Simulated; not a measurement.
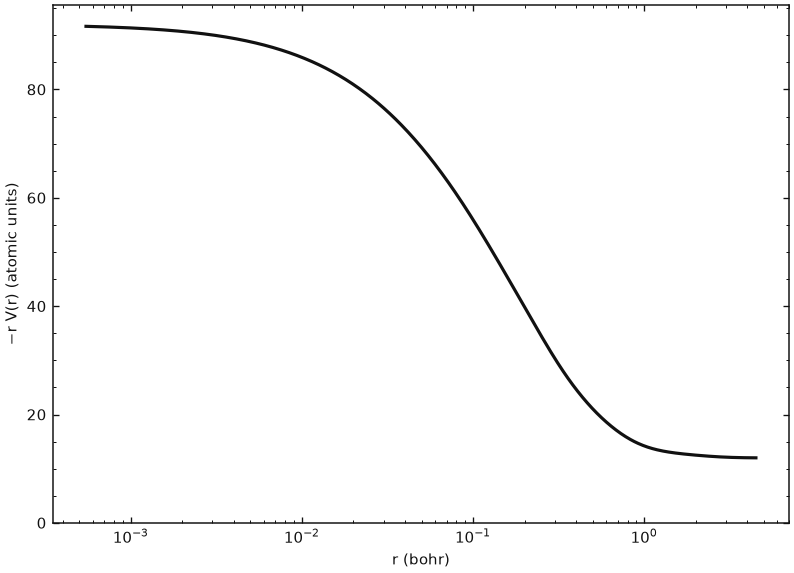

The uranium ion U¹²⁺; electrons: [Xe] 4f14 5d10 6s2. Method: scalar-relativistic Kohn-Sham, LDA (Slater exchange, VWN5 correlation), spin-polarised, spherical densities, finite nucleus; computed with the in-house radial solver.

```
Z 92
configuration [Hg] 6p0 7s0 5f0 6d0
relativity scalar-relativistic
functional lda,vwn5
spin polarised
nucleus finite rms 5.8571 fm
c 137.035999084
```

The run was one of a batch (task.json lists them), launched with:
```bash
python run_ks.py task.json out
```

The plot shows the screened charge −r V(r) of the Kohn-Sham potential.

Q: Read the plot.

Answer: Close to the nucleus it reaches 91.7, near the nuclear charge 92; inside the finite nucleus, left of the plot, it would fall to zero. It falls through 52, midway between the nuclear and the ionic charge, at r = 0.12 bohr, and stands at 12.01 at the end of the plot (r = 4.5 bohr); the net charge is +12. The exact potential would level off one unit above the net charge.

The run behind this took 21 s on one thread (processor not recorded).
